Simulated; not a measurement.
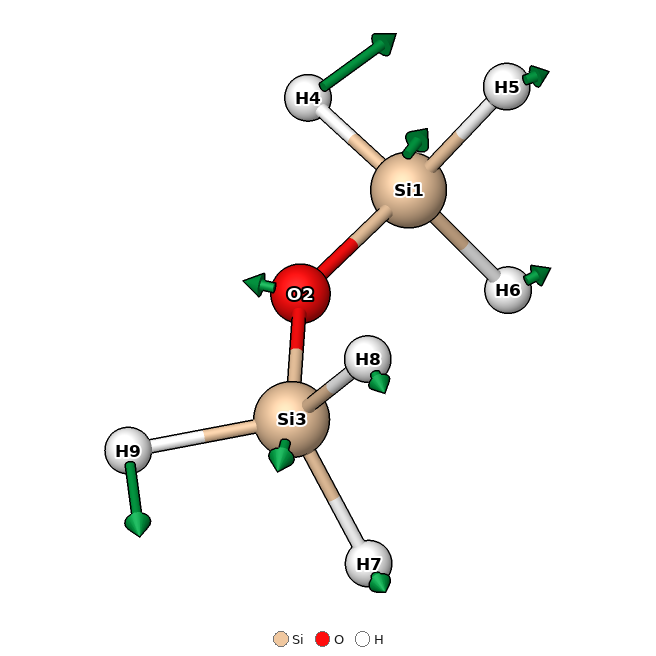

The arrows show one normal mode. Harmonic vibrations computed with RKS PBE0-D4/def2-TZVP at a stationary point of the same level.

Q: At what wavenumber does it lie?

A: 602 cm⁻¹; it is mode 4 of 21 counted from the lowest.

Cost: a run of the PBE0-D4/def2-TZVP vibrational analysis behind this (9 atoms in its input) took 43 s of wall time on 4 threads of Arm Neoverse V2. The host was shared, so the time is rough. The program was a development build.
